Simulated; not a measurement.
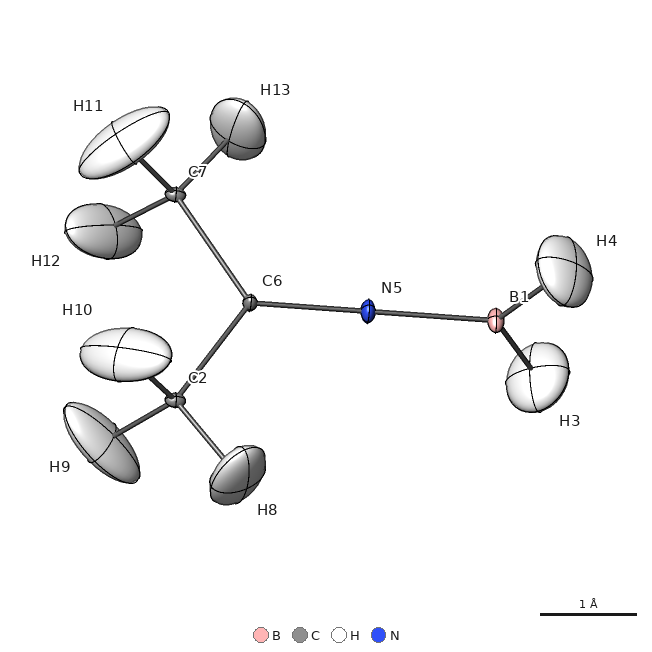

Displacement ellipsoids at the 50 % level, enlarged 1.5 times, from the internal vibrations of the free molecule (harmonic, no overall translation or rotation; no half-axis is drawn under 0.075 Å). Vibrations computed with RKS PBE0-D4/def2-TZVP. Temperature: 0 K (zero-point motion alone).

Which atom moves most?

Answer. H10, H12, with U_eq = 0.0278 Å².

Does H10 move more along its bond or across it?

Answer. Across it: the root-mean-square amplitude is 0.078 Å along the bond and up to 0.245 Å across, since bending and torsion are softer than stretching.

Give the displacement parameters, one line for each set of equivalent atoms. Atoms whose distances differ by more than 0.02 Å in this geometry are listed apart.

```tsv
atom	U_eq (Å²)	rms amplitudes (Å)
B1	0.0023	0.037, 0.037, 0.064
C2, C7	0.0014	0.026, 0.036, 0.047
H3, H4	0.0211	0.085, 0.154, 0.179
N5	0.0023	0.028, 0.053, 0.056
C6	0.0015	0.030, 0.038, 0.047
H8, H13	0.0240	0.079, 0.140, 0.215
H9, H11	0.0277	0.078, 0.131, 0.245
H10, H12	0.0278	0.078, 0.131, 0.245
```

Run time: the PBE0-D4/def2-TZVP vibrational analysis behind this (13 atoms in its input) needed 2.4 min on 4 threads of Arm Neoverse V2. Command: `dft run in.yaml --threads 4 --pin off --events-out ev --progress --plain --max-ram 9574MiB`. The host was shared with other jobs. The program was a development build.
